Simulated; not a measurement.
**Al₃Ru₂: single-point calculation**

Al₃Ru₂ (10 atoms in the cell), computed with DFT PBE, scalar-relativistic, plane waves, PAW, no spin polarisation.

The structure was made by swapping elements on the sites of another compound; it need not be a known phase. It belongs to a series of runs on one base structure; here: corundum type (R-3c, No. 167). Figures and captions count atoms from 1; the log counts them from 0 in places.

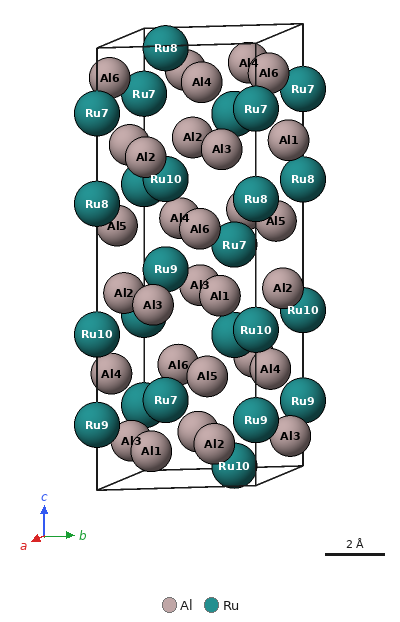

Fig. 1: The structure as given in the input (spheres-only view of the cell 3 times as large as that of the calculation, set on its symmetry axes, seen slightly off an axis; atoms are numbered from 1 in the order of the input).

Input file:
```yaml
crystal:
  lattice:
    - [2.7883214591, 1.609838145, 5.0751637795]
    - [-2.7883214591, 1.609838145, 5.0751637795]
    - [0.0, -3.2196762901, 5.0751637795]
  atoms:
    - { symbol: Al, position: [0.05625, 0.44375, 0.75] }
    - { symbol: Al, position: [0.75, 0.05625, 0.44375] }
    - { symbol: Al, position: [0.44375, 0.75, 0.05625] }
    - { symbol: Al, position: [0.94375, 0.55625, 0.25] }
    - { symbol: Al, position: [0.25, 0.94375, 0.55625] }
    - { symbol: Al, position: [0.55625, 0.25, 0.94375] }
    - { symbol: Ru, position: [0.85218, 0.85218, 0.85218] }
    - { symbol: Ru, position: [0.64782, 0.64782, 0.64782] }
    - { symbol: Ru, position: [0.14782, 0.14782, 0.14782] }
    - { symbol: Ru, position: [0.35218, 0.35218, 0.35218] }
basis:
  ecutwfc: 420
kpoints:
  mp_grid: { grid: [6, 6, 6] }
hamiltonian:
  xc: pbe
scf:
  occupations: { method: gaussian, width: 0.1 }
  lower_state_search: "off"
output:
  forces: true
  stress: true
  eigenvalues: true
```

Launched with:
```bash
dft run input.yaml --threads 1 --pin off --max-ram 2560MiB --backend cpu --events-out ev --progress --plain --runs-dir out
```

The program's output:
```
Engine: dft, aarch64-unknown-linux-gnu
Pseudopotentials: kind: paw
Pseudopotential: Al, paw, valence charge 3, recommended cutoff 420 eV (normal), Al.paw
Pseudopotential: Ru, paw, valence charge 16, recommended cutoff 420 eV (normal), Ru.paw
Functional definition: PBE
  parameter kappa = 0.804
  parameter beta = 0.06672455060314922
  exchange = pbe_x(kappa = kappa, mu = beta*pi^2/3)
  correlation = pbe_c(beta = beta)
Crystal: 10 atoms, lattice volume = 136.687 Å³
Basis set: ecut = 420 eV, 2639 PW (Γ), exchange–correlation on 90×90×90 points (8 copies of the dense FFT grid, shifted against one another)
Bands: 51, of which v1, the nominal top of the filled ones, is band 41 counted from 1 (40 counted from 0)
Symmetry: 12 space group operations
Space group: R-3c (ITA 167), of the structure as read, at distance tolerance 5.2e-5 Å
k-points: 32 of 216
Non-local potential: Al, projectors of the file, l = 0: 2, l = 1: 2, l = 2: 1
Non-local potential: Ru, projectors of the file, l = 0: 3, l = 1: 2, l = 2: 2, l = 3: 1
PAW form: soft (Blöchl's): semilocal exchange-correlation on the pseudo side does not see the compensation charge
PAW one-centre angular grid: Al, 110 points (default); XC on 64 Gauss nodes
PAW one-centre angular grid: Ru, 590 points (default); XC on 64 Gauss nodes
Initial density: superposition of atomic densities (neutral atoms: chi_scale 0, normalization atom), corrected by the library's trained network
Initial wavefunctions: pseudopotential atomic-orbital guess
Functional: x = pbe(κ = 0.804, μ = 0.2195149727645171), c = pbe(β = 0.06672455060314922)
SCF iter   1: F=—  HF=-26731.185378 eV  |F-HF|=—  |Δ(HF+E_count)|=         —  Δρ=1.46e-2  dr2=2.67e-1  ethr=1.77e-3  ⟨swp⟩=6.5  Hψ=6381  notcnv=0  defer=12
preconditioner: auto → Kerker (q_TF=auto, 2.506 Å⁻¹)  [metal: Δε(μ)=0.035 eV  Ē_g=6.316 eV  σ=0.100 eV  W_gap=0.19  n_scr=34 (ndim 8)  ℏωp=22.5 eV  f_vac=0.000  D(μ)=5.48/eV (n_scr^D=52)]
SCF iter   2: F=—  HF=-26731.143151 eV  |F-HF|=—  |Δ(HF+E_count)|=   4.22e-2  Δρ=6.58e-3  dr2=5.23e-2  ethr=3.26e-4  ⟨swp⟩=1.0  Hψ=1888  notcnv=0  defer=12
SCF iter   3: F=—  HF=-26731.126586 eV  |F-HF|=—  |Δ(HF+E_count)|=   1.66e-2  Δρ=9.88e-4  dr2=7.95e-4  ethr=6.38e-5  ⟨swp⟩=2.1  Hψ=2229  notcnv=0  defer=12
SCF iter   4: F=—  HF=-26731.126425 eV  |F-HF|=—  |Δ(HF+E_count)|=   1.61e-4  Δρ=2.21e-4  dr2=8.74e-5  ethr=9.69e-7  ⟨swp⟩=2.2  Hψ=2732  notcnv=0  defer=12
SCF iter   5: F=—  HF=-26731.126635 eV  |F-HF|=—  |Δ(HF+E_count)|=   2.10e-4  Δρ=6.11e-5  dr2=3.90e-6  ethr=1.07e-7  ⟨swp⟩=2.0  Hψ=2293  notcnv=0  defer=12
SCF iter   6: F=—  HF=-26731.126635 eV  |F-HF|=—  |Δ(HF+E_count)|=   3.10e-7  Δρ=1.35e-5  dr2=2.24e-7  ethr=4.75e-9  ⟨swp⟩=2.6  Hψ=2868  notcnv=0  defer=12
SCF iter   7: F=-26731.126635 eV  HF=-26731.126635 eV  |F-HF|=1.29e-9  |Δ(HF+E_count)|=   1.24e-8  Δρ=1.55e-6  dr2=3.22e-9  ethr=1.22e-10  ⟨swp⟩=10.0  Hψ=6420  notcnv=0
SCF 1 converged in 7 iterations: F = -26731.126635 eV  dr2 = 3.22e-9
  greatest PAW one-centre occupation: 1.000 electrons in one spin orbital (limit 2), on the Ru atom at site 9 (counted from 0), in its partial waves of l = 0
```

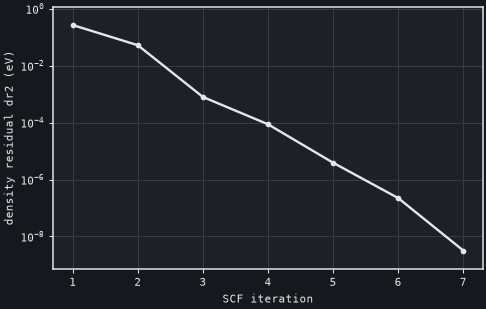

Fig. 2: Convergence of the self-consistent field: density residual dr2 against the SCF iteration. The residual falls at every step.

```
SCF converged after 7 iterations
Free energy (F): -26731.126635 eV
Harris-Foulkes:  -26731.126635 eV  (|F-HF|=1.29e-9)
Internal energy: -26731.098124 eV  (E = F + TS)
E sigma→0 (E₀):  -26731.112379 eV
Entropy (-TS):   -0.028511 eV (-2.851 meV/atom)
Fermi energy:    14.476214 eV
--- Per-component energies (eV) ---
  E_band       = -559.324355
  E_kinetic    = 2286.692211
  E_local      = -8354.079748  (includes V_loc(G=0)·N_el)
  E_nonlocal   = 1469.168425
  E_hartree    = 3067.666555
  E_xc         = -1024.740297
  E_vxc        = -1161.802108  (∫ρ·V_xc dr)
  E_paw        = -16665.982187  (= ΣΔE_a)
  E_vpaw       = -934.639647  (= ΣTr[D̂ρ^β])
  E_aug_tail   = -0.000750  (compensation charges beyond the density's cutoff)
  E_ewald      = -7509.822332
  E_smearing   = -0.028511  (= −TS)
  E_closure    = 0.000000  (closes the sum)
  Σ components = -26731.126635   (vs F -26731.126635, Δ=0.00e0)
--- Forces (eV/Å), atoms counted from 1 ---
  atom   1  Al    -0.69297855     0.00000000     0.00000000
  atom   2  Al     0.34648928    -0.60013703    -0.00000000
  atom   3  Al     0.34648928     0.60013703     0.00000000
  atom   4  Al     0.69297855     0.00000000     0.00000000
  atom   5  Al    -0.34648928     0.60013703     0.00000000
  atom   6  Al    -0.34648928    -0.60013703    -0.00000000
  atom   7  Ru     0.00000000     0.00000000    -1.75584679
  atom   8  Ru     0.00000000    -0.00000000     1.75584679
  atom   9  Ru    -0.00000000    -0.00000000     1.75584679
  atom  10  Ru    -0.00000000     0.00000000    -1.75584679
  max |Σ_I F_I| component: 2.17e-16 eV/Å
--- Stress (GPa, compression-positive) ---
       55.858091       0.000000       0.000000
        0.000000      55.858091       0.000000
       -0.000000       0.000000      53.379008
  P = ⅓ Tr σ = 55.0317 GPa (550.317 kbar)
--- Band table (eV; the first three rows and the last of 32) ---
  k-point 0: bands = ["-57.1012", "-57.0937", "-57.0929", "-57.0882", "-27.3830", "-27.3830", "-27.3726", "-27.3726", "-27.3666", "-27.3496", "-27.3203", "-27.3203", "-27.3156", "-27.3156", "-27.2723", "-27.2714", "4.6468", "8.9385", "8.9385", "9.2819", "9.2994", "9.5995", "9.5995", "9.8385", "9.8385", "11.0760", "11.0760", "11.2104", "11.6109", "11.6109", "11.9451", "11.9451", "11.9661", "12.5920", "12.5920", "13.1343", "13.1628", "13.1628", "13.7497", "14.4417", "14.6278", "14.6278", "14.9681", "15.0539", "15.0539", "15.8732", "16.7852", "16.7852", "16.9348", "19.5008", "19.5008"]
  k-point 1: bands = ["-57.1006", "-57.0938", "-57.0930", "-57.0886", "-27.3837", "-27.3826", "-27.3749", "-27.3690", "-27.3626", "-27.3505", "-27.3212", "-27.3210", "-27.3185", "-27.3149", "-27.2721", "-27.2719", "4.8645", "8.7778", "8.9435", "8.9897", "9.2833", "9.5131", "9.5389", "9.8058", "9.9254", "10.9521", "10.9952", "11.1402", "11.4264", "11.5762", "11.9501", "11.9794", "12.1775", "12.5540", "12.8810", "12.9446", "13.1584", "13.5300", "13.6570", "14.1068", "14.3151", "14.4573", "14.7832", "14.9083", "15.4652", "16.8996", "17.0566", "17.0968", "17.5675", "19.6157", "19.8696"]
  k-point 2: bands = ["-57.0990", "-57.0950", "-57.0923", "-57.0897", "-27.3828", "-27.3811", "-27.3775", "-27.3605", "-27.3576", "-27.3547", "-27.3308", "-27.3239", "-27.3157", "-27.3137", "-27.2727", "-27.2722", "5.4965", "7.6744", "8.9764", "9.0248", "9.1407", "9.4055", "9.5453", "10.0503", "10.1178", "10.3249", "10.6884", "10.9315", "11.5817", "11.6989", "11.9805", "12.0144", "12.1191", "12.2974", "12.7942", "13.1389", "13.1914", "13.4363", "13.9277", "14.0947", "14.2007", "14.5777", "14.7020", "15.1316", "15.6696", "17.3739", "17.7955", "18.0145", "19.0763", "19.7314", "20.1216"]
  k-point 31: bands = ["-57.0979", "-57.0979", "-57.0901", "-57.0901", "-27.3788", "-27.3788", "-27.3788", "-27.3788", "-27.3523", "-27.3523", "-27.3170", "-27.3170", "-27.3170", "-27.3170", "-27.2778", "-27.2778", "6.1729", "6.1729", "9.3133", "9.3133", "9.3133", "9.3133", "10.0185", "10.0185", "10.4094", "10.4094", "10.4094", "10.4094", "11.4755", "11.4755", "11.4755", "11.4755", "13.0133", "13.0133", "13.0133", "13.0133", "13.0352", "13.0352", "14.5699", "14.5699", "14.9262", "14.9262", "14.9262", "14.9262", "16.3893", "16.3893", "18.2707", "18.2707", "18.2707", "18.2707", "19.7448"]
```

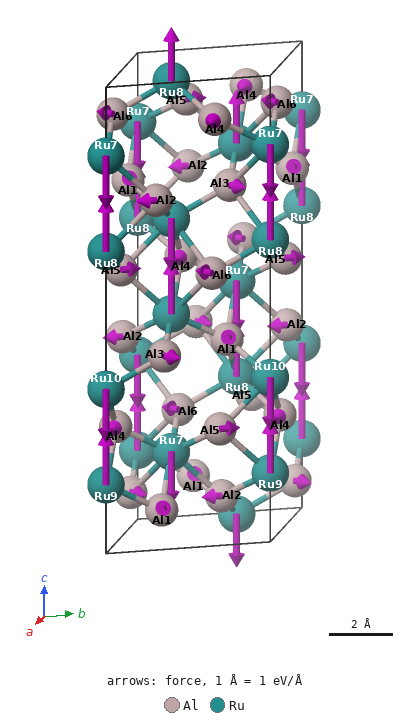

Fig. 3: Forces on the atoms as pink arrows (ball-and-stick view of the cell 3 times as large as that of the calculation, set on its symmetry axes, seen slightly off an axis; atoms are numbered from 1 in the order of the input). The largest act on all 4 Ru atoms (1.76 eV/Å); all 6 Al atoms (0.69 eV/Å). The geometry is not a stationary point of this energy.

Results in brief:

```json
{"quantity": "outcome", "value": "converged"}
{"quantity": "space group (tolerance 0.01 Å)", "value": "R-3c (167)"}
{"quantity": "electrons treated", "value": "82"}
{"quantity": "free energy", "value": "−26731.1266 eV"}
{"quantity": "Fermi energy", "value": "14.476 eV"}
{"quantity": "gap on the k-point mesh", "value": "none (metallic)"}
{"quantity": "pressure", "value": "55.03 GPa"}
{"quantity": "largest force (length of the vector)", "value": "1.756 eV/Å"}
{"quantity": "hardware", "value": "1 thread of Arm Neoverse V2, 24 GiB of memory available, shared host"}
{"quantity": "wall time", "value": "10 s"}
{"quantity": "peak memory", "value": "0.48 GiB"}
```

Notes:

The cell is under a pressure of 55 GPa at this level, so it is not at its equilibrium volume.
